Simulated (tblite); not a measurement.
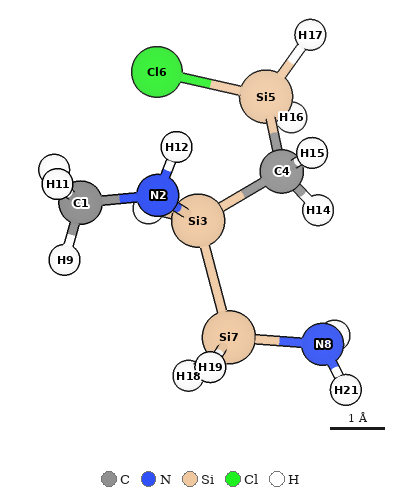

The structure as given in the input (ball-and-stick view, seen at a tilt; atoms are numbered from 1 in the order of the input).

C₂H₁₃ClN₂Si₃: geometry relaxation (part 1 of 2)

The run: geometry relaxation of C₂H₁₃ClN₂Si₃. Method and program: GFN2-xTB geometry optimisation, gas phase (tblite 0.8.0).

It belongs to a series of runs on one base structure; here: H on Si replaced by Cl.

Input file
```
{"job": {"kind": "relax", "xc": "GFN2-xTB", "basis": "xTB"}, "charge": 0, "multiplicity": 1}
C      2.822100    -0.740500    -0.377300
N      1.820700    -0.315000     0.571700
Si     0.217700    -0.080300    -0.098300
C     -1.174900    -0.404600     1.082100
Si    -1.925200    -2.103500     0.851000
Cl    -0.659400    -3.323700    -0.272100
Si     0.026600     2.075400    -0.715700
N     -1.394000     2.758000     0.113600
H      2.965200     0.028200    -1.170300
H      2.548900    -1.706600    -0.860200
H      3.805800    -0.911300     0.103400
H      1.844000    -0.840200     1.477300
H      0.015600    -0.977800    -1.236400
H     -1.977300     0.327900     0.845200
H     -0.905600    -0.209700     2.150300
H     -3.211400    -1.995800     0.151900
H     -2.227900    -2.661300     2.180900
H     -0.208200     2.084000    -2.173500
H      1.257900     2.833600    -0.406700
H     -2.286800     2.395200    -0.269300
H     -1.362600     3.784800     0.206800
```

The first line tells a small driver script what to run in tblite; the rest is the geometry in Å.

Hardware: 1 CPU thread, shared host.

Command:
```bash
OMP_NUM_THREADS=1 python <driver script> task.json out
```

Output
```
step      E/eV     max force
  0    -721.90187    1.608
  1    -722.06820    0.818
  2    -722.14203    0.613
  3    -722.18704    0.576
  4    -722.22912    0.437
  5    -722.26692    0.424
  6    -722.30473    0.410
  7    -722.33742    0.505
  8    -722.36451    0.463
  9    -722.38556    0.304
 10    -722.39929    0.260
 11    -722.40900    0.214
 12    -722.41937    0.250
 13    -722.43098    0.233
 14    -722.44318    0.228
 15    -722.45410    0.238
 16    -722.46199    0.213
 17    -722.46828    0.199
 18    -722.47449    0.191
 19    -722.48033    0.202
 20    -722.48600    0.235
 21    -722.49196    0.241
 22    -722.49840    0.221
 23    -722.50556    0.219
 24    -722.51287    0.220
 25    -722.51900    0.205
 26    -722.52416    0.204
 27    -722.52935    0.196
 28    -722.53444    0.153
 29    -722.53894    0.183
 30    -722.54283    0.173
 31    -722.54647    0.156
 32    -722.55018    0.163
 33    -722.55396    0.179
 34    -722.55762    0.165
 35    -722.56081    0.160
 36    -722.56336    0.118
 37    -722.56554    0.123
 38    -722.56791    0.124
 39    -722.57082    0.111
 40    -722.57393    0.122
 41    -722.57645    0.119
 42    -722.57912    0.134
 43    -722.58178    0.109
 44    -722.58614    0.116
 45    -722.58882    0.123
 46    -722.59286    0.131
 47    -722.59570    0.151
 48    -722.59853    0.129
 49    -722.60094    0.111
 50    -722.60336    0.096
 51    -722.60547    0.089
 52    -722.60721    0.112
 53    -722.60918    0.102
 54    -722.61236    0.149
 55    -722.61706    0.189
 56    -722.62167    0.146
 57    -722.62452    0.129
 58    -722.62603    0.124
 59    -722.62768    0.095
 60    -722.63016    0.086
 61    -722.63191    0.079
 62    -722.63349    0.097
 63    -722.63500    0.106
 64    -722.63698    0.109
 65    -722.63953    0.123
 66    -722.64226    0.127
 67    -722.64448    0.096
 68    -722.64575    0.081
 69    -722.64677    0.075
 70    -722.64768    0.065
 71    -722.64871    0.062
 72    -722.64959    0.073
 73    -722.65108    0.085
 74    -722.65279    0.083
 75    -722.65494    0.090
 76    -722.65712    0.113
 77    -722.65909    0.122
 78    -722.66077    0.106
 79    -722.66233    0.086
 80    -722.66389    0.093
 81    -722.66553    0.107
 82    -722.66712    0.094
 83    -722.66838    0.082
 84    -722.66917    0.103
 85    -722.66990    0.093
 86    -722.67065    0.083
 87    -722.67219    0.067
 88    -722.67289    0.067
 89    -722.67383    0.074
 90    -722.67442    0.062
 91    -722.67505    0.069
 92    -722.67564    0.053
 93    -722.67620    0.055
 94    -722.67663    0.047
 95    -722.67708    0.043
 96    -722.67764    0.048
 97    -722.67827    0.060
 98    -722.67886    0.071
 99    -722.67934    0.054
100    -722.67975    0.051
101    -722.68014    0.055
102    -722.68058    0.056
103    -722.68108    0.068
104    -722.68167    0.063
105    -722.68243    0.065
106    -722.68349    0.073
107    -722.68432    0.072
108    -722.68513    0.050
109    -722.68593    0.056
110    -722.68683    0.065
111    -722.68775    0.068
112    -722.68849    0.071
113    -722.68915    0.110
114    -722.69002    0.063
115    -722.69114    0.081
116    -722.69189    0.060
117    -722.69237    0.073
118    -722.69280    0.035
119    -722.69323    0.056
120    -722.69373    0.067
121    -722.69418    0.065
122    -722.69450    0.037
123    -722.69472    0.036
124    -722.69490    0.030
125    -722.69507    0.033
126    -722.69523    0.033
127    -722.69538    0.030
128    -722.69553    0.027
129    -722.69568    0.024
130    -722.69581    0.023
131    -722.69593    0.026
132    -722.69608    0.027
133    -722.69630    0.033
134    -722.69663    0.044
135    -722.69706    0.044
136    -722.69751    0.046
137    -722.69791    0.043
138    -722.69827    0.036
139    -722.69859    0.039
140    -722.69885    0.030
141    -722.69901    0.035
142    -722.69914    0.032
143    -722.69929    0.031
144    -722.69950    0.041
145    -722.69971    0.036
146    -722.69988    0.028
147    -722.69999    0.021
148    -722.70006    0.017
149    -722.70013    0.018
150    -722.70020    0.021
151    -722.70027    0.021
152    -722.70034    0.024
153    -722.70042    0.022
154    -722.70049    0.019
155    -722.70057    0.017
156    -722.70065    0.014
157    -722.70072    0.014
158    -722.70077    0.016
159    -722.70083    0.018
160    -722.70091    0.020
161    -722.70100    0.020
162    -722.70110    0.018
163    -722.70118    0.015
164    -722.70124    0.015
165    -722.70129    0.014
166    -722.70135    0.016
167    -722.70140    0.016
168    -722.70145    0.017
169    -722.70150    0.016
170    -722.70155    0.018
171    -722.70161    0.023
172    -722.70168    0.021
173    -722.70176    0.023
174    -722.70185    0.027
175    -722.70196    0.027
176    -722.70207    0.021
177    -722.70216    0.021
178    -722.70222    0.017
179    -722.70227    0.023
180    -722.70232    0.018
181    -722.70235    0.014
182    -722.70238    0.012
183    -722.70240    0.011
184    -722.70241    0.012
185    -722.70243    0.011
186    -722.70246    0.010
187    -722.70248    0.012
188    -722.70251    0.012
189    -722.70253    0.011
190    -722.70254    0.012
191    -722.70256    0.009
```

Trajectory as extended XYZ (Å, eV, eV/Å), 10 of the 192 frames kept, from step=0 to step=191
```
21
Properties=species:S:1:pos:R:3:forces:R:3 step=0 energy=-721.90187
C     2.8221   -0.7405   -0.3773    0.6400  -0.4950  -0.2180
N     1.8207   -0.3150    0.5717   -0.6470  -0.4880   0.8020
Si    0.2177   -0.0803   -0.0983    1.3240   0.2780  -0.2110
C    -1.1749   -0.4046    1.0821   -0.9430   0.3510   1.2540
Si   -1.9252   -2.1035    0.8510   -0.2080  -0.7510   0.0990
Cl   -0.6594   -3.3237   -0.2721   -0.6590   0.2010   0.6760
Si    0.0266    2.0754   -0.7157   -0.4940   0.6860   0.1140
N    -1.3940    2.7580    0.1136    0.5360   0.0080  -0.7020
H     2.9652    0.0282   -1.1703   -0.3050  -0.4860   0.5990
H     2.5489   -1.7066   -0.8602    0.1440   0.5150   0.0480
H     3.8058   -0.9113    0.1034   -0.4840   0.2550  -0.0690
H     1.8440   -0.8402    1.4773    0.2070   0.4770  -1.2390
H     0.0156   -0.9778   -1.2364    0.0370  -0.0030  -0.2770
H    -1.9773    0.3279    0.8452    0.5690  -0.3930   0.2850
H    -0.9056   -0.2097    2.1503   -0.1420  -0.1830  -0.8960
H    -3.2114   -1.9958    0.1519    0.1550  -0.1100  -0.1410
H    -2.2279   -2.6613    2.1809    0.2050  -0.2020  -0.2140
H    -0.2082    2.0840   -2.1735    0.1320   0.3010  -0.0780
H     1.2579    2.8336   -0.4067   -0.4080   0.1580  -0.0980
H    -2.2868    2.3952   -0.2693    0.8250   0.8180   0.4590
H    -1.3626    3.7848    0.2068   -0.4850  -0.9360  -0.1940
21
Properties=species:S:1:pos:R:3:forces:R:3 step=21 energy=-722.49196
C     2.8411   -0.7645   -0.3491   -0.0440   0.0620   0.0650
N     1.7369   -0.4209    0.5137   -0.2390   0.0030   0.0290
Si    0.2110   -0.0222   -0.1972   -0.2120   0.0310  -0.0620
C    -1.1570   -0.4975    1.0797    0.0200  -0.0050  -0.0020
Si   -1.9770   -2.2046    0.9348   -0.0340   0.0630   0.0520
Cl   -0.7962   -3.5571    0.0047    0.0090   0.0240   0.0310
Si    0.0749    2.2086   -0.8208   -0.0050  -0.0500   0.0190
N    -1.2978    2.8426    0.0269    0.0010   0.0570  -0.0390
H     2.9192    0.0117   -1.1071    0.0750  -0.0160  -0.0580
H     2.6984   -1.7268   -0.8542    0.0450   0.0220   0.0270
H     3.7639   -0.7977    0.2268    0.0830  -0.0030  -0.0230
H     1.7218   -0.9808    1.3537    0.0480  -0.0670  -0.0440
H    -0.0289   -0.9024   -1.3762   -0.0230   0.0860   0.0340
H    -1.9574    0.2408    0.9975    0.1270  -0.0300   0.0050
H    -0.7573   -0.3704    2.0882    0.0170  -0.0150  -0.0890
H    -3.2246   -2.1009    0.1770    0.0290  -0.0180  -0.0910
H    -2.2963   -2.7844    2.2398    0.0530   0.0050   0.0560
H    -0.0201    2.3662   -2.2961   -0.0120  -0.0300   0.0660
H     1.1285    3.1653   -0.4517    0.0140  -0.0950   0.0550
H    -2.2163    2.4691   -0.1528    0.0470  -0.0730  -0.0140
H    -1.3755    3.8427    0.1167    0.0030   0.0500  -0.0160
21
Properties=species:S:1:pos:R:3:forces:R:3 step=42 energy=-722.57912
C     2.8185   -0.6907   -0.3424   -0.0370  -0.0060   0.0240
N     1.5633   -0.5886    0.3588   -0.0090   0.0770   0.0750
Si    0.0769   -0.0374   -0.3118    0.0490  -0.0530  -0.0420
C    -1.1325   -0.5183    1.0925   -0.0190   0.0090  -0.0180
Si   -1.9662   -2.2094    0.9809   -0.0050  -0.0470   0.0600
Cl   -0.6892   -3.6046    0.2659    0.0450   0.0040  -0.0220
Si    0.1052    2.2129   -0.7878    0.0420  -0.0290   0.0540
N    -1.2680    2.9272   -0.0142    0.0050  -0.0140  -0.0520
H     2.8662    0.0897   -1.1037    0.0090  -0.1010   0.0870
H     2.9304   -1.6683   -0.8238    0.0210   0.0460  -0.0980
H     3.6493   -0.5661    0.3580   -0.0070   0.0710  -0.0620
H     1.5056   -1.2585    1.1128    0.0400  -0.0350  -0.0830
H    -0.3169   -0.8003   -1.5228   -0.0410  -0.0420  -0.0160
H    -1.9060    0.2399    1.1710   -0.0800   0.0420  -0.0240
H    -0.5726   -0.4513    2.0246   -0.0220  -0.0250   0.0550
H    -3.1348   -2.2062    0.1008    0.0360   0.0310  -0.0180
H    -2.3393   -2.6910    2.3093   -0.0680  -0.0110   0.0620
H     0.1383    2.4676   -2.2450    0.0020  -0.0110  -0.0270
H     1.2331    2.9825   -0.2577    0.0300   0.0620   0.0260
H    -2.1624    2.4697   -0.0858   -0.0110  -0.0470  -0.0090
H    -1.4076    3.9179   -0.1256    0.0210   0.0770   0.0300
21
Properties=species:S:1:pos:R:3:forces:R:3 step=64 energy=-722.63698
C     2.7678   -0.5549   -0.4107   -0.0770  -0.0250  -0.0100
N     1.5011   -0.7205    0.2677    0.0460   0.0070  -0.0990
Si    0.0042   -0.0832   -0.2881   -0.0110  -0.0700   0.0160
C    -1.1961   -0.5051    1.1467   -0.0070  -0.0840  -0.0130
Si   -1.9640   -2.2318    1.0736   -0.0730   0.0280   0.0070
Cl   -0.5401   -3.6051    0.6356    0.0020   0.0080   0.0090
Si    0.2271    2.1600   -0.7040    0.0130   0.0910   0.0060
N    -1.1927    2.9158   -0.0727    0.0000   0.0050  -0.0350
H     2.7080    0.2829   -1.1032   -0.0270   0.0510   0.0850
H     3.0417   -1.4418   -0.9913    0.0140   0.0050   0.0540
H     3.5534   -0.3516    0.3230    0.0290  -0.0470  -0.0710
H     1.4649   -1.6050    0.7547    0.0320   0.0300   0.0360
H    -0.5439   -0.7896   -1.4796   -0.0100   0.0090  -0.0290
H    -1.9989    0.2295    1.1647   -0.0080  -0.0200  -0.0090
H    -0.6549   -0.3729    2.0829   -0.0090  -0.0240   0.0170
H    -2.9793   -2.3046    0.0167    0.0730  -0.0180   0.0420
H    -2.5461   -2.6746    2.3432    0.0100   0.0490  -0.0080
H     0.4307    2.3841   -2.1549   -0.0090   0.0240  -0.0020
H     1.3058    2.9263   -0.0701    0.0190  -0.0260   0.0170
H    -2.0797    2.4513   -0.1797   -0.0200   0.0240  -0.0240
H    -1.3178    3.9077   -0.2003    0.0140  -0.0190   0.0120
```

Cost: the GFN2-xTB geometry optimisation behind this (21 atoms in its input) took 2.2 s of wall time on one thread of Arm Neoverse V2, with a peak memory of 0.18 GiB. The machine was shared with other jobs, which can slow a run.
